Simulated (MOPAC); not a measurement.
**Geometry relaxation of AlNH₃BrO (part 1 of 2)**

AlNH₃BrO, computed with PM6, closed shell (MOPAC 23.2.5).

The atoms were displaced at random from an optimised geometry.

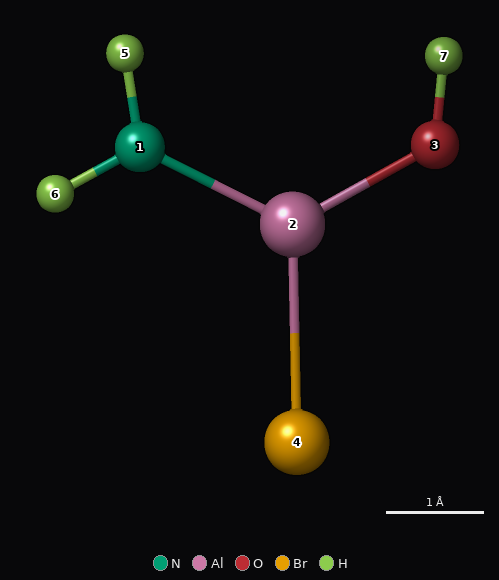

Fig. 1: The input geometry (ball-and-stick view, seen on its broad side; atoms are numbered from 1 in the order of the input). Sticks mark near contacts. Bond lengths as drawn: Al–Br 2.26 Å, Al–N 1.77 Å, Al–O 1.69 Å, H–N 0.98 to 1.00 Å and H–O 0.93 Å.

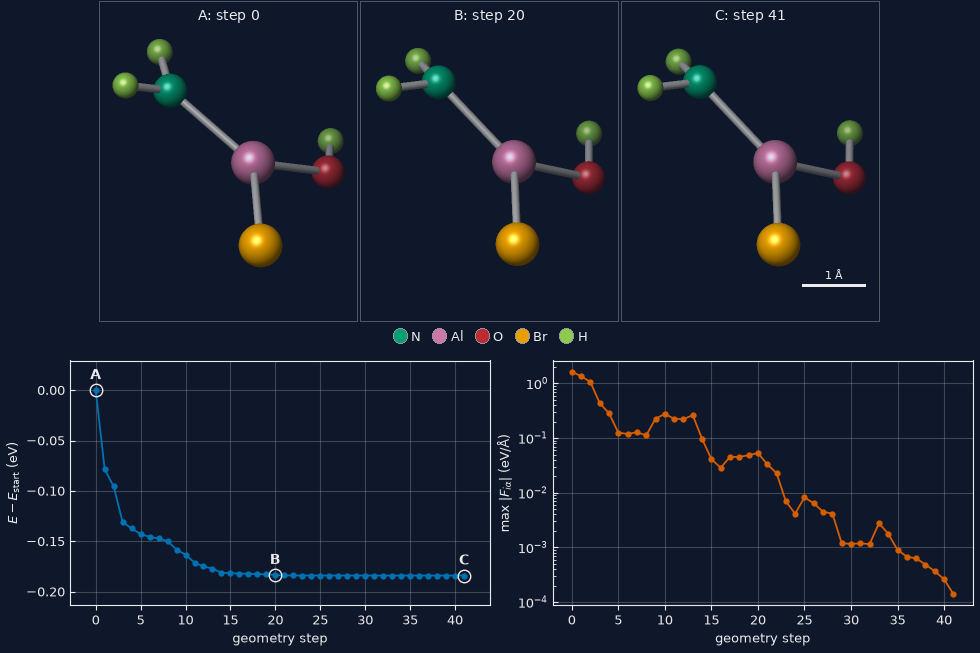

Fig. 2: Frames of the relaxation (ball-and-stick view, seen at a tilt) above the curves, on which the letters mark them (steps are counted from 0).

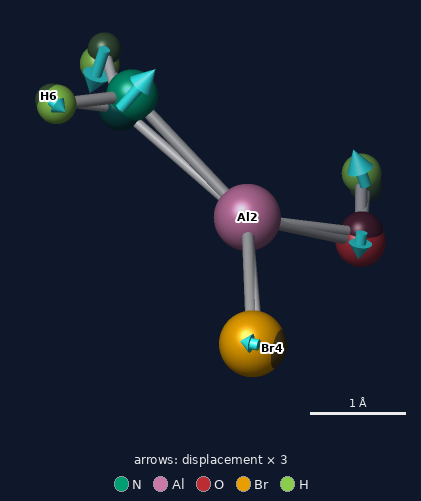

Fig. 3: Start (faint) and end (solid) with the displacements as teal arrows, magnified 3 times (ball-and-stick view, seen at a tilt). The two geometries are laid on each other by the best rigid fit. The atom that moves furthest after the best rigid fit is N1 (0.20 Å). Largest moves by element: N 0.20 Å, H 0.19 Å, O 0.10 Å, Br 0.07 Å, Al 0.02 Å. Distances before and after: O3–H7 0.927 → 0.988 Å, Al2–O3 1.690 → 1.732 Å, N1–H5 0.983 → 1.023 Å, Al2–Br4 2.255 → 2.226 Å. Among the angles that change: Al2–O3–H7 124.8° → 112.8°, Al2–N1–H6 124.5° → 117.1°, Al2–N1–H5 125.5° → 118.6°. The energy falls by 0.184 eV in 41 geometry steps. The largest force component goes from 1.6 to 0.00014 eV/Å. (Atoms are counted from 1 in the order of the input.)

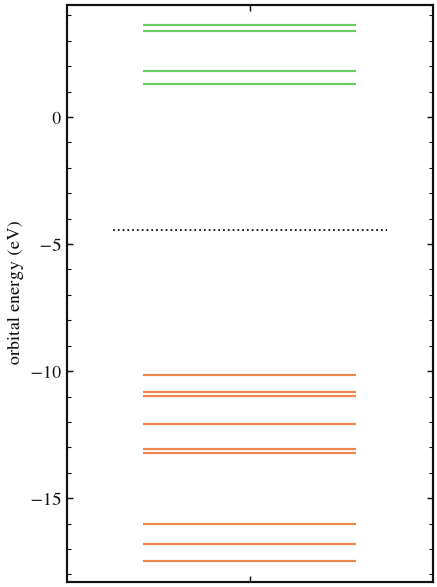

Fig. 4: Orbital energies near the frontier; the dotted line parts filled from empty levels, and levels within 0.02 eV of each other stand side by side. Highest filled −10.16 eV, lowest empty 1.30 eV, 11.46 eV apart.

The input that produced these results follows, with the program's output.

Input file (mol.mop)
```
PM6 CYCLES=300 GRADIENTS EF GNORM=0.01 PRECISE DISP AUX(PRECISION=6) THREADS=1
PM6 optimise
[NH2][Al]([OH])[Br]
N     -0.475437     1.132173     0.109515
Al    -0.084396    -0.569365    -0.178326
O      1.404983    -1.277499     0.189324
Br    -1.698577    -1.884037    -1.045355
H      0.142144     1.806866     0.469822
H     -1.351950     1.557743    -0.114899
H      2.130898    -0.826459     0.547530
```

Run as:
```bash
mopac mol.mop
```

Output
```
MOPAC v23.2.5
PM6 CALCULATION RESULTS

 *  PM6        - The PM6 Hamiltonian to be used
 *  PRECISE    - TIGHTER CRITERIA TO BE USED
 *  EF         - USE EF ROUTINE FOR MINIMUM SEARCH
 *  THREADS=1  - MULTI-THREADING NOT USED
 *  CYCLES=    - DO A MAXIMUM OF 300 STEPS
 *  GNORM      - EXIT WHEN GRADIENT NORM DROPS BELOW 0.010
 *  AUX        - OUTPUT AUXILIARY INFORMATION
 *  GRADIENTS  - ALL GRADIENTS TO BE PRINTED
 *  DISP       - PRINT DISPERSION AND HYDROGEN BOND ENERGIES
PM6 CYCLES=300 GRADIENTS EF GNORM=0.01 PRECISE DISP AUX(PRECISION=6) THREADS=1
 PM6 optimise
 [NH2][Al]([OH])[Br]
   ATOM   CHEMICAL          X               Y               Z
  NUMBER   SYMBOL      (ANGSTROMS)     (ANGSTROMS)     (ANGSTROMS)

     1       N         -0.47543700  *   1.13217300  *   0.10951500  *
     2      Al         -0.08439600  *  -0.56936500  *  -0.17832600  *
     3       O          1.40498300  *  -1.27749900  *   0.18932400  *
     4      Br         -1.69857700  *  -1.88403700  *  -1.04535500  *
     5       H          0.14214400  *   1.80686600  *   0.46982200  *
     6       H         -1.35195000  *   1.55774300  *  -0.11489900  *
     7       H          2.13089800  *  -0.82645900  *   0.54753000  *

          CARTESIAN COORDINATES

    NO.       ATOM           X           Y           Z

     1         N         -0.4754      1.1322      0.1095
     2        Al         -0.0844     -0.5694     -0.1783
     3         O          1.4050     -1.2775      0.1893
     4        Br         -1.6986     -1.8840     -1.0454
     5         H          0.1421      1.8069      0.4698
     6         H         -1.3519      1.5577     -0.1149
     7         H          2.1309     -0.8265      0.5475

           Empirical Formula: H3 N O Al Br  =     7 atoms

      MOLECULAR POINT GROUP   :   Cs

      RHF CALCULATION, NO. OF DOUBLY OCCUPIED LEVELS = 12

          Geometry optimization using EF

          DIAGONAL MATRIX USED AS START HESSIAN

 CYCLE:     1 TIME:   0.004 TIME LEFT:  2.00D  GRAD.:    73.573 HEAT: -101.9281
 CYCLE:     2 TIME:   0.008 TIME LEFT:  2.00D  GRAD.:    50.999 HEAT: -103.7369
 CYCLE:     3 TIME:   0.004 TIME LEFT:  2.00D  GRAD.:    45.777 HEAT: -104.1310
 CYCLE:     4 TIME:   0.004 TIME LEFT:  2.00D  GRAD.:    17.563 HEAT: -104.9484
 CYCLE:     5 TIME:   0.004 TIME LEFT:  2.00D  GRAD.:    12.751 HEAT: -105.0937
 CYCLE:     6 TIME:   0.004 TIME LEFT:  2.00D  GRAD.:     6.168 HEAT: -105.2224
 CYCLE:     7 TIME:   0.008 TIME LEFT:  2.00D  GRAD.:     6.625 HEAT: -105.2875
 CYCLE:     8 TIME:   0.004 TIME LEFT:  2.00D  GRAD.:     5.311 HEAT: -105.3231
 CYCLE:     9 TIME:   0.004 TIME LEFT:  2.00D  GRAD.:     5.738 HEAT: -105.3837
 CYCLE:    10 TIME:   0.004 TIME LEFT:  2.00D  GRAD.:    10.355 HEAT: -105.5758
 CYCLE:    11 TIME:   0.008 TIME LEFT:  2.00D  GRAD.:    12.168 HEAT: -105.6956
 CYCLE:    12 TIME:   0.004 TIME LEFT:  2.00D  GRAD.:    10.617 HEAT: -105.8749
 CYCLE:    13 TIME:   0.004 TIME LEFT:  2.00D  GRAD.:    10.516 HEAT: -105.9636
 CYCLE:    14 TIME:   0.004 TIME LEFT:  2.00D  GRAD.:    13.722 HEAT: -106.0132
 CYCLE:    15 TIME:   0.004 TIME LEFT:  2.00D  GRAD.:     3.336 HEAT: -106.1078
 CYCLE:    16 TIME:   0.004 TIME LEFT:  2.00D  GRAD.:     1.773 HEAT: -106.1180
 CYCLE:    17 TIME:   0.004 TIME LEFT:  2.00D  GRAD.:     1.424 HEAT: -106.1253
 CYCLE:    18 TIME:   0.004 TIME LEFT:  2.00D  GRAD.:     1.625 HEAT: -106.1297
 CYCLE:    19 TIME:   0.000 TIME LEFT:  2.00D  GRAD.:     1.903 HEAT: -106.1367
 CYCLE:    20 TIME:   0.004 TIME LEFT:  2.00D  GRAD.:     2.341 HEAT: -106.1457
 CYCLE:    21 TIME:   0.004 TIME LEFT:  2.00D  GRAD.:     2.499 HEAT: -106.1599
 CYCLE:    22 TIME:   0.004 TIME LEFT:  2.00D  GRAD.:     1.559 HEAT: -106.1668
 CYCLE:    23 TIME:   0.004 TIME LEFT:  2.00D  GRAD.:     0.952 HEAT: -106.1697
 CYCLE:    24 TIME:   0.004 TIME LEFT:  2.00D  GRAD.:     0.361 HEAT: -106.1706
 CYCLE:    25 TIME:   0.004 TIME LEFT:  2.00D  GRAD.:     0.243 HEAT: -106.1708
 CYCLE:    26 TIME:   0.004 TIME LEFT:  2.00D  GRAD.:     0.323 HEAT: -106.1710
 CYCLE:    27 TIME:   0.004 TIME LEFT:  2.00D  GRAD.:     0.259 HEAT: -106.1712
 CYCLE:    28 TIME:   0.004 TIME LEFT:  2.00D  GRAD.:     0.229 HEAT: -106.1715
 CYCLE:    29 TIME:   0.004 TIME LEFT:  2.00D  GRAD.:     0.180 HEAT: -106.1716
 CYCLE:    30 TIME:   0.004 TIME LEFT:  2.00D  GRAD.:     0.071 HEAT: -106.1717
 CYCLE:    31 TIME:   0.004 TIME LEFT:  2.00D  GRAD.:     0.061 HEAT: -106.1717
 CYCLE:    32 TIME:   0.000 TIME LEFT:  2.00D  GRAD.:     0.062 HEAT: -106.1717
 CYCLE:    33 TIME:   0.004 TIME LEFT:  2.00D  GRAD.:     0.069 HEAT: -106.1717
 CYCLE:    34 TIME:   0.004 TIME LEFT:  2.00D  GRAD.:     0.115 HEAT: -106.1718
 CYCLE:    35 TIME:   0.004 TIME LEFT:  2.00D  GRAD.:     0.076 HEAT: -106.1718
 CYCLE:    36 TIME:   0.004 TIME LEFT:  2.00D  GRAD.:     0.047 HEAT: -106.1718
 CYCLE:    37 TIME:   0.004 TIME LEFT:  2.00D  GRAD.:     0.028 HEAT: -106.1718
 CYCLE:    38 TIME:   0.004 TIME LEFT:  2.00D  GRAD.:     0.026 HEAT: -106.1718
 CYCLE:    39 TIME:   0.004 TIME LEFT:  2.00D  GRAD.:     0.024 HEAT: -106.1718
 CYCLE:    40 TIME:   0.000 TIME LEFT:  2.00D  GRAD.:     0.021 HEAT: -106.1718
 CYCLE:    41 TIME:   0.004 TIME LEFT:  2.00D  GRAD.:     0.013 HEAT: -106.1718
 CYCLE:    42 TIME:   0.004 TIME LEFT:  2.00D  GRAD.:     0.006 HEAT: -106.1718

     GRADIENT =  0.00587 IS LESS THAN CUTOFF =  0.01000

 -------------------------------------------------------------------------------
 PM6 CYCLES=300 GRADIENTS EF GNORM=0.01 PRECISE DISP AUX(PRECISION=6) THREADS=1
 PM6 optimise
 [NH2][Al]([OH])[Br]

     GEOMETRY OPTIMISED USING EIGENVECTOR FOLLOWING (EF).
     SCF FIELD WAS ACHIEVED

                              PM6 CALCULATION

          FINAL HEAT OF FORMATION =       -106.17180 KCAL/MOL =    -444.22283 KJ/MOL

          TOTAL ENERGY            =     -18317.31642 KCAL/MOL = ELECTRONIC ENERGY + CORE-CORE REPULSION
          ENERGY OF ATOMS         =      18211.14461 KCAL/MOL
                              SUM =       -106.17180 KCAL/MOL
          DISPERSION ENERGY       =          0.00000 KCAL/MOL
                              SUM =       -106.17180 KCAL/MOL = FINAL HEAT OF FORMATION

          TOTAL ENERGY            =       -794.31402 EV
          ELECTRONIC ENERGY       =      -1911.73955 EV
          CORE-CORE REPULSION     =       1117.42553 EV
          COSMO AREA              =        120.25 SQUARE ANGSTROMS
          COSMO VOLUME            =        108.55 CUBIC ANGSTROMS

          GRADIENT NORM           =          0.00587          =       0.00222 PER ATOM
          IONIZATION POTENTIAL    =         10.164866 EV
          HOMO LUMO ENERGIES (EV) =        -10.165  1.298
          NO. OF FILLED LEVELS    =         12
          MOLECULAR WEIGHT        =        139.9153         POINT GROUP:  C1

          MOLECULAR DIMENSIONS (Angstroms)

            Atom       Atom       Distance
            H     5   Br     4     4.31913
            H     7    H     6     4.14344
            N     1    O     3     0.39288

          SCF CALCULATIONS        =         46

          WALL-CLOCK TIME         =      0.172 SECONDS
          COMPUTATION TIME        =      0.131 SECONDS

       FINAL  POINT  AND  DERIVATIVES

   PARAMETER     ATOM    TYPE            VALUE        GRADIENT
      1          1  N    CARTESIAN X    -0.510398     -0.002802  KCAL/ANGSTROM
      2          1  N    CARTESIAN Y     1.100457     -0.001204  KCAL/ANGSTROM
      3          1  N    CARTESIAN Z     0.212018     -0.001861  KCAL/ANGSTROM
      4          2 Al    CARTESIAN X    -0.098225     -0.000614  KCAL/ANGSTROM
      5          2 Al    CARTESIAN Y    -0.574500      0.000872  KCAL/ANGSTROM
      6          2 Al    CARTESIAN Z    -0.170054      0.001097  KCAL/ANGSTROM
      7          3  O    CARTESIAN X     1.439366      0.000079  KCAL/ANGSTROM
      8          3  O    CARTESIAN Y    -1.305638      0.000929  KCAL/ANGSTROM
      9          3  O    CARTESIAN Z     0.149108     -0.000618  KCAL/ANGSTROM
     10          4 Br    CARTESIAN X    -1.691974      0.000905  KCAL/ANGSTROM
     11          4 Br    CARTESIAN Y    -1.859038     -0.000053  KCAL/ANGSTROM
     12          4 Br    CARTESIAN Z    -1.044381      0.000396  KCAL/ANGSTROM
     13          5  H    CARTESIAN X     0.231664      0.003240  KCAL/ANGSTROM
     14          5  H    CARTESIAN Y     1.803793      0.001360  KCAL/ANGSTROM
     15          5  H    CARTESIAN Z     0.195851      0.000928  KCAL/ANGSTROM
     16          6  H    CARTESIAN X    -1.344433     -0.001033  KCAL/ANGSTROM
     17          6  H    CARTESIAN Y     1.490436     -0.000258  KCAL/ANGSTROM
     18          6  H    CARTESIAN Z    -0.239343      0.000052  KCAL/ANGSTROM
     19          7  H    CARTESIAN X     2.039957      0.000225  KCAL/ANGSTROM
     20          7  H    CARTESIAN Y    -0.721751     -0.001645  KCAL/ANGSTROM
     21          7  H    CARTESIAN Z     0.672585      0.000006  KCAL/ANGSTROM

   ATOM   CHEMICAL          X               Y               Z
  NUMBER   SYMBOL      (ANGSTROMS)     (ANGSTROMS)     (ANGSTROMS)

     1       N         -0.51039768  *   1.10045703  *   0.21201815  *
     2      Al         -0.09822454  *  -0.57450003  *  -0.17005428  *
     3       O          1.43936620  *  -1.30563833  *   0.14910762  *
     4      Br         -1.69197409  *  -1.85903794  *  -1.04438056  *
     5       H          0.23166427  *   1.80379320  *   0.19585051  *
     6       H         -1.34443349  *   1.49043579  *  -0.23934257  *
     7       H          2.03995697  *  -0.72175131  *   0.67258496  *

                             CARTESIAN COORDINATES

   1    N       -0.510397684     1.100457029     0.212018152
   2   Al       -0.098224540    -0.574500025    -0.170054283
   3    O        1.439366203    -1.305638332     0.149107619
   4   Br       -1.691974086    -1.859037944    -1.044380562
   5    H        0.231664274     1.803793198     0.195850513
   6    H       -1.344433489     1.490435789    -0.239342569
   7    H        2.039956975    -0.721751312     0.672584959

           Empirical Formula: H3 N O Al Br  =     7 atoms

      MOLECULAR POINT GROUP   :   C1

                  EIGENVALUES
 -30.40426 -28.41874 -27.11359 -17.48460 -16.81730 -16.03625 -13.24273 -13.04836
 -12.07818 -10.99784 -10.83442 -10.16487   1.29761   1.79811   3.39425   3.61565
   5.74030   6.67001   6.87857  92.18908  93.53064  94.22969  94.29507  95.68417
 115.20147 115.66305 115.67348 116.51019 116.72220

              NET ATOMIC CHARGES AND DIPOLE CONTRIBUTIONS

  ATOM NO.   TYPE          CHARGE      No. of ELECS.   s-Pop       p-Pop       d-Pop
    1          N          -0.734738        5.7347     1.56263     4.17211
    2         Al           0.868380        2.1316     0.78735     1.26854     0.07572
    3          O          -0.650264        6.6503     1.82040     4.82986
    4         Br          -0.294638        7.2946     1.98397     5.30683     0.00384
    5          H           0.241267        0.7587     0.75873
    6          H           0.250299        0.7497     0.74970
    7          H           0.319695        0.6803     0.68031
 DIPOLE           X         Y         Z       TOTAL
 POINT-CHG.     1.075     3.203     0.527     3.419
 HYBRID         0.005     0.252    -0.619     0.668
 SUM            1.080     3.455    -0.092     3.621

          ATOMIC ORBITAL ELECTRON POPULATIONS

     Atom    s        px        py        pz      x^2-y^2     xz        z^2       yz        xy
    1  N   1.56263   1.21893   1.25733   1.69585
    2 Al   0.78735   0.47142   0.51416   0.28296   0.02274   0.01096   0.00986   0.01098   0.02118
    3  O   1.82040   1.49481   1.57728   1.75777
    4 Br   1.98397   1.66304   1.78585   1.85795   0.00061   0.00079   0.00040   0.00059   0.00145
    5  H   0.75873
    6  H   0.74970
    7  H   0.68031

 *                    *
 * JOB ENDED NORMALLY *
 *                    *

 TOTAL JOB TIME:             0.18 SECONDS

 == MOPAC DONE ==
```

Trajectory as extended XYZ (Å, eV, eV/Å), 30 of the 42 frames kept, from step=0 to step=41
```
7
Properties=species:S:1:pos:R:3:forces:R:3 step=0 energy=-4.42002
N    -0.4754    1.1322    0.1095   -0.1846  -0.9277  -0.2557
Al   -0.0844   -0.5694   -0.1783   -1.5640   1.0958  -0.2470
O     1.4050   -1.2775    0.1893    0.6772  -1.6400  -0.1572
Br   -1.6986   -1.8840   -1.0454    0.4762   0.3916   0.2440
H     0.1421    1.8069    0.4698    0.7399   0.3881   0.3249
H    -1.3519    1.5577   -0.1149   -0.4701  -0.0992  -0.2072
H     2.1309   -0.8265    0.5475    0.3255   0.7914   0.2982
7
Properties=species:S:1:pos:R:3:forces:R:3 step=1 energy=-4.49846
N    -0.4813    1.1105    0.1031   -0.0571   1.3522   0.3205
Al   -0.1096   -0.5416   -0.1850    0.6831  -1.1026   0.0374
O     1.4160   -1.3117    0.1857   -0.5789  -0.4324  -0.3365
Br   -1.6872   -1.8788   -1.0390    0.2140   0.1913   0.0984
H     0.1526    1.8164    0.4818    0.1513  -0.3193  -0.0326
H    -1.3603    1.5550   -0.1214   -0.3153  -0.1821  -0.1677
H     2.1359   -0.8062    0.5584   -0.0971   0.4928   0.0805
7
Properties=species:S:1:pos:R:3:forces:R:3 step=3 energy=-4.55099
N    -0.4892    1.1341    0.1040    0.0709  -0.0209   0.0714
Al   -0.1016   -0.5517   -0.1606   -0.2056   0.0545  -0.1238
O     1.4043   -1.3325    0.1629    0.3963  -0.1004   0.1399
Br   -1.6809   -1.8767   -1.0395    0.1817   0.2088   0.1230
H     0.1612    1.8137    0.4870   -0.0448  -0.0599  -0.0529
H    -1.3779    1.5498   -0.1627    0.0371  -0.0879  -0.0058
H     2.1238   -0.7700    0.5599   -0.4356   0.0057  -0.1519
```
